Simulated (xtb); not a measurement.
# CH5Cl2FSi2 (SMILES F[SiH2]C[SiH](Cl)Cl): a chain of runs

Wanted: a geometry optimisation (GFN2-xTB), then vibrational wavenumbers, then the harmonic vibrations (GFN2-xTB) of CH5Cl2FSi2. 

The calculation is run with xtb 6.7.1 later snapshot.

## Step 1: The molecule

CH5Cl2FSi2: 11 atoms, total charge 0, spin state singlet. SMILES: `F[SiH2]C[SiH](Cl)Cl`. The shape comes from a force field and isn't a relaxed structure. This is one conformer, not always the lowest. The run starts from this shape.

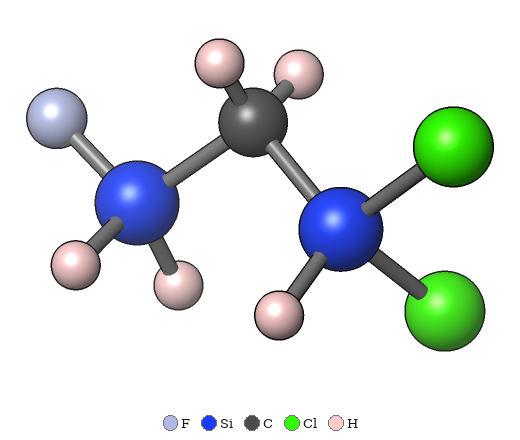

The structure, seen from a chosen angle (fluorine light blue, silicon blue, carbon dark grey, chlorine green, hydrogen pink).

## Step 2: A structure relaxation at GFN2-xTB (run 1)

.CHRG

```
0
```

.UHF

```
0
```

coord

```
$coord
     -5.126071085660     -0.806913055215     -1.653321386435  f
     -2.236868813720     -1.047097245655     -1.682423168754  si
     -0.986248064442      0.848676002569      1.007979914875  c
      2.478753757672      0.285726590043      0.974342789857  si
      3.982030889811      1.678643716505      4.332575085930  cl
      4.267568507242      2.468738209211     -1.760846802926  cl
     -1.543339325982     -3.774161016103     -1.261959106025  h
     -1.145363004136     -0.253790218537     -4.111666101961  h
     -1.501198433403      2.861045352683      0.762126546062  h
     -1.831711532600      0.221097956581      2.728197606122  h
      3.312500923857     -2.431132659331      0.680301404865  h
$end
```

Started as:

```
xtb coord --gfn 2 -o vtight | tee out.txt
```

The log of the run:

```text
* xtb version 6.7.1
[...]
          :  # basis functions                  53          :
[...]
          :  # electrons                        38          :
[...]
          :  Hamiltonian                  GFN2-xTB          :
[...]
          :  net charge                          0          :
          :  unpaired electrons                  0          :
[...]
   *** convergence criteria satisfied after 17 iterations ***
[...]
   *** GEOMETRY OPTIMIZATION CONVERGED AFTER 63 ITERATIONS ***
[...]
   *** convergence criteria satisfied after 3 iterations ***
[...]
         ::                     SUMMARY                     ::
         :::::::::::::::::::::::::::::::::::::::::::::::::::::
         :: total energy             -22.135709081667 Eh    ::
         :: gradient norm              0.000023848565 Eh/a0 ::
         :: HOMO-LUMO gap              5.930634926842 eV    ::
         ::.................................................::
         :: SCC energy               -22.247858445487 Eh    ::
         :: -> isotropic ES            0.050610692209 Eh    ::
         :: -> anisotropic ES          0.000866443139 Eh    ::
         :: -> anisotropic XC          0.001572056804 Eh    ::
         :: -> dispersion             -0.009543052308 Eh    ::
         :: repulsion energy           0.112149363820 Eh    ::
         :: add. restraining           0.000000000000 Eh    ::
         :: total charge               0.000000000000 e     ::
         :::::::::::::::::::::::::::::::::::::::::::::::::::::
[...]
        19        2.0000           -0.4216699             -11.4742 (HOMO)
        20                         -0.2037231              -5.5436 (LUMO)
[...]
     #   Z          covCN         q      C6AA      α(0)
     1   9          0.705    -0.274    12.040     4.097
     2  14          3.468     0.543   100.942    19.524
     3   6          3.599    -0.258    26.457     7.442
     4  14          3.450     0.527   102.357    19.716
     5  17          0.809    -0.216   105.873    15.740
     6  17          0.809    -0.232   106.387    15.779
     7   1          0.920    -0.074     4.738     3.404
     8   1          0.921    -0.066     4.505     3.319
     9   1          0.924     0.053     2.281     2.362
    10   1          0.925     0.044     2.390     2.418
    11   1          0.920    -0.047     4.024     3.137
[...]
          | TOTAL ENERGY              -22.135709081667 Eh   |
          | GRADIENT NORM               0.000023848565 Eh/α |
          | HOMO-LUMO GAP               5.930634926842 eV   |
           -------------------------------------------------
[...]
```

Standard error:

```text
normal termination of xtb
```

Wall time 0.76 s (1 thread of Arm Neoverse N1, shared host).

Steps, from the record of the run:

```tsv
step	energy from the first frame kept (eV)
0	0.0000
3	-0.3562
6	-0.3680
9	-0.3702
12	-0.3712
15	-0.3720
18	-0.3726
21	-0.3731
24	-0.3732
27	-0.3734
30	-0.3735
33	-0.3736
36	-0.3737
39	-0.3737
42	-0.3738
45	-0.3738
48	-0.3738
51	-0.3738
54	-0.3739
57	-0.3739
60	-0.3739
62	-0.3739
```

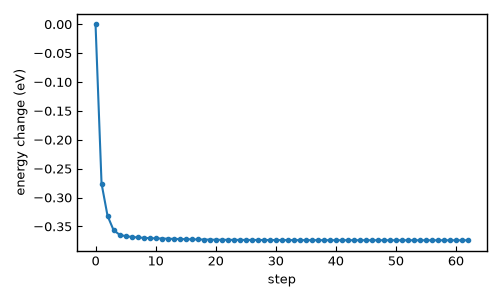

Energy along the run.

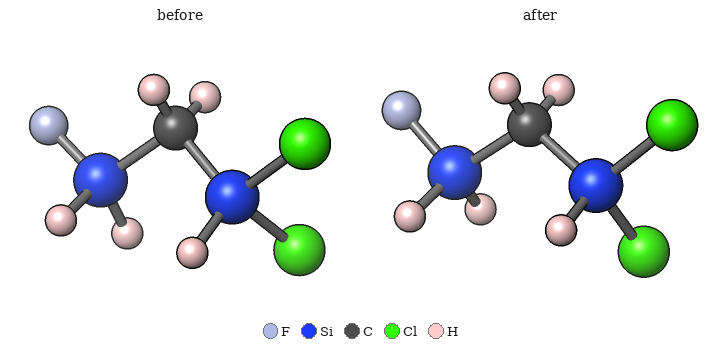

Before and after, at one scale.

After the run. Bond lengths: F1–Si2 1.612 Å, Si2–C3 1.899 Å, C3–Si4 1.895 Å, Si4–Cl5 2.019 Å, Si4–Cl6 2.019 Å, Si2–H7 1.455 Å, Si2–H8 1.452 Å, C3–H9 1.092 Å, C3–H10 1.091 Å, Si4–H11 1.457 Å. Some angles: F1–Si2–C3 106.4°, Si2–C3–Si4 115.6°, C3–Si4–Cl5 109.8°, C3–Si4–Cl6 109.4°, Cl5–Si4–Cl6 109.0°, F1–Si2–H7 104.8°, F1–Si2–H8 104.9°, C3–Si2–H7 111.9°, C3–Si2–H8 113.0°, Si2–C3–H9 108.4°.

## Step 3: The harmonic vibrations at GFN2-xTB (run 2)

mol.coord

```
$coord
     -5.297828293127     -0.797880164339     -1.564636539406  f
     -2.277365644570     -1.034284902530     -1.886815946394  si
     -0.824884350660      0.618639641419      0.947319706275  c
      2.737532853178      0.374222464460      1.226224385008  si
      3.929250839151      2.313421619028      4.288468878181  cl
      4.357765135171      1.856485842094     -1.893845727577  cl
     -1.779139351813     -3.738029452600     -1.864857328826  h
     -1.722598746164      0.223667984111     -4.262333965877  h
     -1.368974296463      2.609277141100      0.891572785598  h
     -1.679002764469     -0.144167206048      2.661528068445  h
      3.595279541146     -2.230500436680      1.472663568921  h
$end
```

Started as:

```
xtb mol.coord --gfn2 --hess | tee mol.out
```

The log of the run:

```text
* xtb version 6.7.1
[...]
          :  # basis functions                  53          :
[...]
          :  # electrons                        38          :
[...]
          :  Hamiltonian                  GFN2-xTB          :
[...]
          :  net charge                          0          :
          :  unpaired electrons                  0          :
[...]
   *** convergence criteria satisfied after 15 iterations ***
[...]
         ::                     SUMMARY                     ::
         :::::::::::::::::::::::::::::::::::::::::::::::::::::
         :: total energy             -22.135709080936 Eh    ::
         :: gradient norm              0.000027699658 Eh/a0 ::
         :: HOMO-LUMO gap              5.930613287657 eV    ::
         ::.................................................::
         :: SCC energy               -22.247857452943 Eh    ::
         :: -> isotropic ES            0.050607246586 Eh    ::
         :: -> anisotropic ES          0.000866311557 Eh    ::
         :: -> anisotropic XC          0.001571986919 Eh    ::
         :: -> dispersion             -0.009542991452 Eh    ::
         :: repulsion energy           0.112148372007 Eh    ::
         :: add. restraining           0.000000000000 Eh    ::
         :: total charge              -0.000000000000 e     ::
         :::::::::::::::::::::::::::::::::::::::::::::::::::::
[...]
        19        2.0000           -0.4216703             -11.4742 (HOMO)
        20                         -0.2037233              -5.5436 (LUMO)
[...]
     #   Z          covCN         q      C6AA      α(0)
     1   9          0.705    -0.274    12.040     4.097
     2  14          3.468     0.543   100.942    19.524
     3   6          3.599    -0.258    26.457     7.442
     4  14          3.450     0.527   102.357    19.716
     5  17          0.809    -0.216   105.873    15.740
     6  17          0.809    -0.232   106.387    15.779
     7   1          0.920    -0.074     4.738     3.404
     8   1          0.921    -0.066     4.505     3.319
     9   1          0.924     0.053     2.281     2.362
    10   1          0.925     0.044     2.390     2.418
    11   1          0.920    -0.047     4.024     3.137
[...]
          | TOTAL ENERGY              -22.135709081557 Eh   |
          | TOTAL ENTHALPY            -22.067887988597 Eh   |
          | TOTAL FREE ENERGY         -22.114581416816 Eh   |
          | GRADIENT NORM               0.000026486903 Eh/α |
[...]
```

Standard error:

```text
normal termination of xtb
```

It also wrote vibspectrum:

```text
$vibrational spectrum
#  mode     symmetry     wave number   IR intensity    selection rules
#                         cm**(-1)      (km*mol⁻¹)        IR
     1                      -0.00         0.00000          -
     2                      -0.00         0.00000          -
     3                      -0.00         0.00000          -
     4                       0.00         0.00000          -
     5                       0.00         0.00000          -
     6                       0.00         0.00000          -
     7        a             31.58         1.43933         YES
     8        a             46.50         3.48571         YES
     9        a             81.30         4.01538         YES
    10        a            128.73         4.02416         YES
    11        a            163.27         4.17146         YES
    12        a            194.93         5.93683         YES
    13        a            217.99         9.64438         YES
    14        a            458.41        46.26170         YES
    15        a            464.67        31.03346         YES
    16        a            514.52        68.01756         YES
    17        a            576.67        38.76283         YES
    18        a            620.87        70.02467         YES
    19        a            639.56       298.50123         YES
    20        a            687.83        96.51585         YES
    21        a            714.68       265.49144         YES
    22        a            723.28        86.53225         YES
    23        a            766.40       287.75256         YES
    24        a            806.99        40.40901         YES
    25        a            830.46       353.34617         YES
    26        a           1010.91         2.58769         YES
    27        a           1141.67       180.22281         YES
    28        a           1435.01         3.31450         YES
    29        a           2283.63       125.55074         YES
    30        a           2331.36       345.83570         YES
    31        a           2359.32       144.78234         YES
    32        a           2959.50        18.23150         YES
    33        a           2980.83         8.58511         YES
$end
```

Run time: 0.88 s. Hardware: 1 thread of Arm Neoverse N1, shared host.

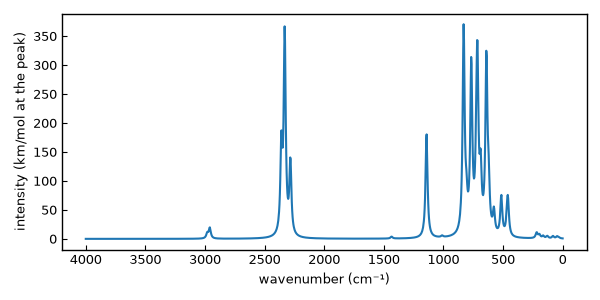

Harmonic infrared spectrum, unscaled, lines broadened by 10 cm⁻¹.

## Step 4: The harmonic vibrations at GFN2-xTB (intensities PTB) (run 3)

coord

```
$coord
     -5.297828293127     -0.797880164339     -1.564636539406  f
     -2.277365644570     -1.034284902530     -1.886815946394  si
     -0.824884350660      0.618639641419      0.947319706275  c
      2.737532853178      0.374222464460      1.226224385008  si
      3.929250839151      2.313421619028      4.288468878181  cl
      4.357765135171      1.856485842094     -1.893845727577  cl
     -1.779139351813     -3.738029452600     -1.864857328826  h
     -1.722598746164      0.223667984111     -4.262333965877  h
     -1.368974296463      2.609277141100      0.891572785598  h
     -1.679002764469     -0.144167206048      2.661528068445  h
      3.595279541146     -2.230500436680      1.472663568921  h
$end
```

Started as:

```
xtb --hess --raman --ptb -- coord > xtb.out
```

The log of the run:

```text
* xtb version 6.7.1
[...]
          :  # basis functions                  53          :
[...]
          :  # electrons                        38          :
[...]
          :  Hamiltonian                  GFN2-xTB          :
[...]
          :  net charge                          0          :
          :  unpaired electrons                  0          :
[...]
   *** convergence criteria satisfied after 15 iterations ***
[...]
         ::                     SUMMARY                     ::
         :::::::::::::::::::::::::::::::::::::::::::::::::::::
         :: total energy             -22.135709080936 Eh    ::
         :: gradient norm              0.000027699658 Eh/a0 ::
         :: HOMO-LUMO gap              5.930613287657 eV    ::
         ::.................................................::
         :: SCC energy               -22.247857452943 Eh    ::
         :: -> isotropic ES            0.050607246586 Eh    ::
         :: -> anisotropic ES          0.000866311557 Eh    ::
         :: -> anisotropic XC          0.001571986919 Eh    ::
         :: -> dispersion             -0.009542991452 Eh    ::
         :: repulsion energy           0.112148372007 Eh    ::
         :: add. restraining           0.000000000000 Eh    ::
         :: total charge              -0.000000000000 e     ::
         :::::::::::::::::::::::::::::::::::::::::::::::::::::
[...]
        19        2.0000           -0.4216703             -11.4742 (HOMO)
        20                         -0.2037233              -5.5436 (LUMO)
[...]
     #   Z          covCN         q      C6AA      α(0)
     1   9          0.705    -0.274    12.040     4.097
     2  14          3.468     0.543   100.942    19.524
     3   6          3.599    -0.258    26.457     7.442
     4  14          3.450     0.527   102.357    19.716
     5  17          0.809    -0.216   105.873    15.740
     6  17          0.809    -0.232   106.387    15.779
     7   1          0.920    -0.074     4.738     3.404
     8   1          0.921    -0.066     4.505     3.319
     9   1          0.924     0.053     2.281     2.362
    10   1          0.925     0.044     2.390     2.418
    11   1          0.920    -0.047     4.024     3.137
[...]
          | TOTAL ENERGY              -22.135709081557 Eh   |
          | TOTAL ENTHALPY            -22.067887988597 Eh   |
          | TOTAL FREE ENERGY         -22.114581416816 Eh   |
          | GRADIENT NORM               0.000026486903 Eh/α |
[...]
```

Standard error:

```text
normal termination of xtb
```

It took 5.5 s on 1 thread of Arm Neoverse N1, shared host.

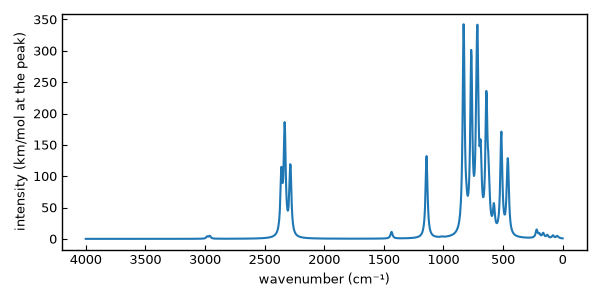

Harmonic infrared spectrum, unscaled, lines broadened by 10 cm⁻¹.

## Step 5: Outcome

```
                                       quantity          value
       run 1, GFN2-xTB: total energy at the end   -22.13571 Eh
                 run 1, GFN2-xTB: dipole moment         1.38 D
                   run 1, GFN2-xTB: HOMO energy      -11.47 eV
                   run 1, GFN2-xTB: LUMO energy       -5.54 eV
                 run 1, GFN2-xTB: HOMO–LUMO gap        5.93 eV
             run 1, GFN2-xTB: dispersion energy  -25.06 kJ/mol
run 1, GFN2-xTB: mean polarisability (D4 model)     96.9 bohr³
    run 2, GFN2-xTB: lowest harmonic wavenumber        32 cm⁻¹
   run 2, GFN2-xTB: highest harmonic wavenumber      2981 cm⁻¹
             run 2, GFN2-xTB: zero-point energy   150.6 kJ/mol
```

**Reading.** The optimisation (run 1, GFN2-xTB) took 63 steps and changed the energy by -0.374 eV. Mulliken charges (run 1, GFN2-xTB) run from -0.27 on F1 to +0.54 on Si2. All 27 modes (run 2, GFN2-xTB) are real, so the shape is a minimum at this level. Mulliken charges (run 2, GFN2-xTB) run from -0.27 on F1 to +0.54 on Si2. All 27 modes (run 3, GFN2-xTB) are real, so the shape is a minimum at this level. Mulliken charges (run 3, GFN2-xTB) run from -0.27 on F1 to +0.54 on Si2.
